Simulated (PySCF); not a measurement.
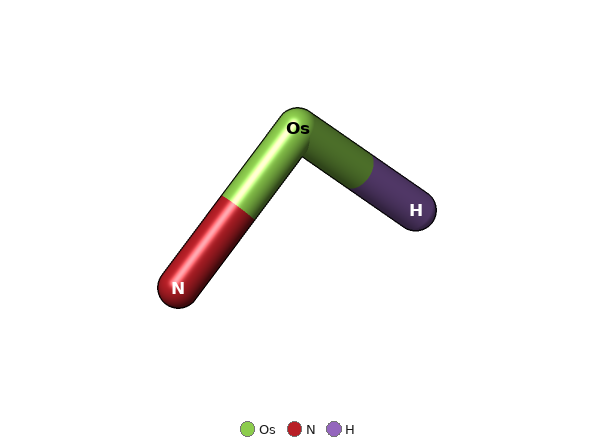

Charge 0, singlet. Computed geometry: PBE0/def2-TZVP with core potentials optimisation. Other spin states may lie lower. Level of theory: RKS-based PBE0, Os def2-TZVP with ECP60, N def2-TZVP, H def2-TZVP; scalar-relativistic core potentials; density fitting (PySCF 2.14.0).

What does the calculation give?

The species is HNOs.
- dipole moment: 2.56 D
- HOMO energy (Kohn–Sham orbital): −6.15 eV
- LUMO energy (Kohn–Sham orbital): −3.13 eV
- HOMO–LUMO gap: 3.02 eV
- mean static polarisability: 52.9 bohr³
- ideal-gas entropy at 298 K (rigid rotor, harmonic): 258.1 J/(mol K)
- harmonic zero-point energy: 26.0 kJ/mol

Run time: the PySCF run behind this (3 atoms in its input) took 48 s of wall time on 2 threads (processor not recorded).
